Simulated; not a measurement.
**Single-point calculation of Ba**

Ba (P6/mmm, 1 atom in the cell), computed with DFT, PBE, all-electron PAW with datasets made for the crystal, scalar-relativistic, no spin polarisation.

It belongs to a series of runs on one base structure; here: volume scaled by 1, crystal datasets.

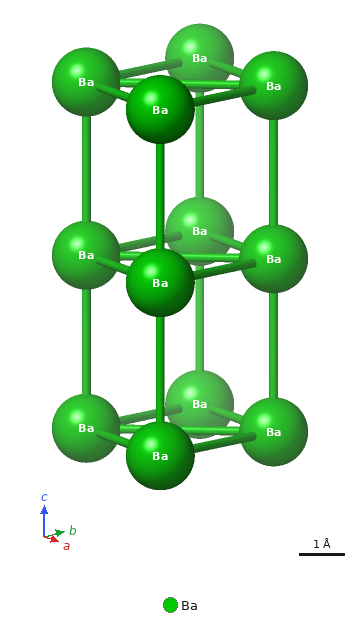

Fig. 1: The structure as given in the input (ball-and-stick view of the cell of the calculation, repeated 1 × 1 × 2, seen slightly off an axis). An atom can appear more than once, as a periodic image. Near neighbours in the periodic cell (some may lie outside the picture): Ba has 8 Ba at 3.96 to 4.26 Å.

### Input file
```yaml
crystal:
  lattice:
    - [4.2597048075, 0.0, 0.0]
    - [-2.1298524038, 3.6890125759, 0.0]
    - [0.0, 0.0, 3.9574552919]
  atoms:
    - { symbol: Ba, position: [0.0, 0.0, 0.0] }
kpoints:
  mp_grid: { grid: [10, 10, 9] }
scf:
  occupations: { method: fermi_dirac, width: 0.08 }
hamiltonian:
  xc: pbe
  pseudopotentials: { kind: all_electron, datasets: crystal }
output:
  forces: true
  stress: true
  eigenvalues: true
```

Hardware: 1 thread of Arm Neoverse V1, 112 GiB of memory available, shared host.

Launched with:
```bash
dft run input.yaml --threads 1 --pin off --max-ram 2048MiB --backend cpu --events-out ev --progress --plain --runs-dir out
```

### What the program printed
```
hamiltonian.pseudopotentials.datasets: crystal makes datasets for this crystal and solves the spheres of its atoms anew in each pass: cutoff 220.0 eV, the density's 880.0 eV; recipe 670e837e1017.33, for an error of 0.50 meV an atom under PBE, 0.5 meV for the cell; an energy difference from a run of another recipe may be off by several times the error for the cell, under r2SCAN by more, where some 0.1 meV an atom stays at smaller errors; Ba in spheres of 1.376 Å, 10 of its electrons in bands
Engine: dft, aarch64-unknown-linux-gnu
Pseudopotentials: kind: all_electron
Pseudopotential: Ba, paw, valence charge 10, recommended cutoff 220 eV (normal), crystal/all_electron/pbe/scalar/gaussian/Ba, Koelling and Harmon's equation, gaussian nucleus
Functional definition: PBE
  parameter kappa = 0.804
  parameter beta = 0.06672455060314922
  exchange = pbe_x(kappa = kappa, mu = beta*pi^2/3)
  correlation = pbe_c(beta = beta)
Crystal: 1 atoms, lattice volume = 62.188 Å³
Basis set: ecut = 220 eV, 465 PW (Γ), exchange–correlation on 48×48×40 points (8 copies of the dense FFT grid, shifted against one another)
Bands: 9, of which v1, the nominal top of the filled ones, is band 5 counted from 1 (4 counted from 0)
Symmetry: 24 space group operations
Space group: P6/mmm (ITA 191), of the structure as read, at distance tolerance 4.0e-5 Å
k-points: 70 of 900
Non-local potential: Ba, projectors of the file, l = 0: 2, l = 1: 2, l = 2: 2, l = 3: 2
PAW form: soft (Blöchl's): semilocal exchange-correlation on the pseudo side does not see the compensation charge
PAW one-centre angular grid: Ba, 194 points (default); XC on its mesh's 1851 points in the sphere
Initial density: superposition of atomic densities (neutral atoms: chi_scale 0, normalization atom)
Initial wavefunctions: pseudopotential atomic-orbital guess
Functional: x = pbe(κ = 0.804, μ = 0.2195149727645171), c = pbe(β = 0.06672455060314922)
iter 1 solved again at ethr=4.25e-4 eV; its pass at ethr=1.00e-1 eV (dr2=4.25e-2 eV) is discarded
SCF iter   1: F=—  HF=-221372.116914 eV  |F-HF|=—  |Δ(HF+E_count)|=         —  Δρ=8.41e-3  dr2=4.23e-2  ethr=4.25e-4  ⟨swp⟩=7.8  Hψ=5614  notcnv=0
preconditioner: auto → none  [metal: Δε(μ)=0.100 eV  Ē_g=2.702 eV  σ=0.080 eV  W_gap=0.28  n_scr=8 (ndim 8)  ℏωp=6.7 eV  f_vac=0.000  D(μ)=1.08/eV (n_scr^D=8)  sad-step TF]
SCF iter   2: F=—  HF=-221372.118639 eV  |F-HF|=—  |Δ(HF+E_count)|=   1.72e-3  Δρ=5.30e-3  dr2=2.00e-2  ethr=4.23e-4  ⟨swp⟩=2.0  Hψ=1092  notcnv=0  defer=2
iter 3 solved again at ethr=5.18e-6 eV; its pass at ethr=2.00e-4 eV (dr2=5.18e-4 eV) is discarded
SCF iter   3: F=—  HF=-221372.120853 eV  |F-HF|=—  |Δ(HF+E_count)|=   2.21e-3  Δρ=8.27e-4  dr2=6.33e-4  ethr=5.18e-6  ⟨swp⟩=4.1  Hψ=3692  notcnv=0  defer=2
eigensolver tolerance schedule calibrated: the retry pair's looser diagonalisation under-reported the residual by θ = 0.18 (0.11/decade); ethr = c·dr2/N_el runs at the constant in force after the calibration composes with the one it found (an armed cap, an earlier calibration), c = 7.6e-2
SCF iter   4: F=—  HF=-221372.120843 eV  |F-HF|=—  |Δ(HF+E_count)|=   1.05e-5  Δρ=2.64e-4  dr2=5.73e-5  ethr=4.84e-6  ⟨swp⟩=3.0  Hψ=1293  notcnv=0  defer=2
SCF iter   5: F=—  HF=-221372.120873 eV  |F-HF|=—  |Δ(HF+E_count)|=   3.06e-5  Δρ=5.71e-5  dr2=3.47e-6  ethr=4.38e-7  ⟨swp⟩=3.3  Hψ=1343  notcnv=0  defer=1
SCF iter   6: F=—  HF=-221372.120879 eV  |F-HF|=—  |Δ(HF+E_count)|=   5.47e-6  Δρ=1.45e-5  dr2=1.68e-7  ethr=2.65e-8  ⟨swp⟩=3.9  Hψ=1500  notcnv=0  defer=1
SCF iter   7: F=-221372.120879 eV  HF=-221372.120879 eV  |F-HF|=4.28e-9  |Δ(HF+E_count)|=   2.96e-8  Δρ=3.25e-6  dr2=1.06e-8  ethr=1.28e-9  ⟨swp⟩=4.0  Hψ=1426  notcnv=0  defer=1
SCF 1 converged in 7 iterations: F = -221372.120879 eV  dr2 = 1.06e-8
  Residual-converged pass: ⟨swp⟩=6.0  Hψ=2139  notcnv=0  max |occ|·‖R‖ = 3.7e-6 eV (tolerance 3.7e-6 eV)  dr2=1.26e-8  dr2_onsite=4.77e-9  max |Δocc| = 9.1e-9
  greatest PAW one-centre occupation: 0.953 electrons in one spin orbital (limit 2), on the Ba atom at site 0 (counted from 0), in its partial waves of l = 0
```

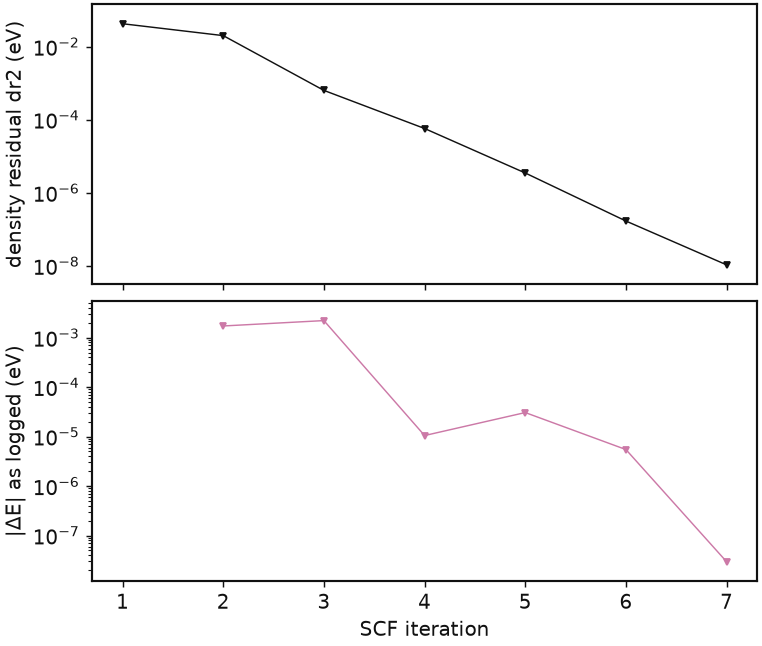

Fig. 2: Convergence of the self-consistent field: density residual dr2 and size of the energy change against the SCF iteration. The residual falls at every step.

```
SCF converged after 7 iterations
Free energy (F): -221372.120879 eV
Harris-Foulkes:  -221372.120879 eV  (|F-HF|=4.28e-9)
Internal energy: -221372.095507 eV  (E = F + TS)
E sigma→0 (E₀):  -221372.108193 eV
Entropy (-TS):   -0.025372 eV (-25.372 meV/atom)
Past the cutoff: the bands carry plane waves up to 1.75 times it, of which those up to 1.5 times it add -0.000167 eV an atom, each by itself; the spheres take 0.000058 eV an atom off the energy for waves past 1.75 times it
By the cutoff:   a pressure is off by up to 0.004 GPa (1.2 times the spheres' own share and the shells' term, over an atom's volume, and 0.004 GPa: a bound that held against runs at twice the plane waves)
Past the cutoffs: a stress includes -0.0000 GPa for waves and charges beyond them, in addition to the slope of what the spheres take
In the spheres:  the bands' charges fall short by 5.9e-7 e at most (sound up to 1e-3)
Fermi energy:    7.825235 eV
--- Per-component energies (eV) ---
  E_band       = -66.642131
  E_kinetic    = 212.823824
  E_local      = -338.670570  (includes V_loc(G=0)·N_el)
  E_nonlocal   = -31.226599
  E_hartree    = 124.708602
  E_xc         = -145.449586
  E_vxc        = -183.169572  (∫ρ·V_xc dr)
  E_paw        = -221729.383984  (= ΣΔE_a)
  E_vpaw       = -1030.788294  (= ΣTr[D̂ρ^β])
  E_ewald      = -519.868647
  E_smearing   = -0.025372  (= −TS)
  E_closure    = 1054.971453  (closes the sum)
  Σ components = -221372.120879   (vs F -221372.120879, Δ=0.00e0)
  The terms above E_closure are by the made datasets' own strengths, without shells solved beside the bands.
--- Forces (eV/Å), atoms counted from 1 ---
  atom   1  Ba     0.00000000     0.00000000     0.00000000
  max |Σ_I F_I| component: 0.00e0 eV/Å
--- Stress (GPa, compression-positive) ---
        0.042242      -0.000000       0.000000
       -0.000000       0.042242       0.000000
        0.000000       0.000000      -0.029752
  P = ⅓ Tr σ = 0.0182 GPa (0.182 kbar)
--- Band table (eV; the first three rows and the last of 70) ---
  k-point 0: bands = ["-21.2570", "-6.1658", "-6.1658", "-6.1171", "5.1081", "7.9325", "9.5437", "9.5437"]
  k-point 1: bands = ["-21.2503", "-6.2052", "-6.1582", "-6.1582", "5.2825", "8.1123", "9.5970", "9.5970"]
  k-point 2: bands = ["-21.2334", "-6.4191", "-6.1390", "-6.1390", "5.7361", "8.5372", "9.7416", "9.7416"]
  k-point 69: bands = ["-21.1493", "-6.6798", "-6.5020", "-6.4064", "7.5093", "8.0471", "9.2988", "9.6921"]
```

### Key numbers

```csv
quantity,value
outcome,converged
space group (tolerance 0.01 Å),P6/mmm (191)
electrons in bands (core shells apart),10
free energy,−221372.1209 eV
Fermi energy,7.825 eV
pressure,0.02 GPa
largest force (length of the vector),under 0.001 eV/Å
wall time,5.5 s
peak memory,0.35 GiB
```
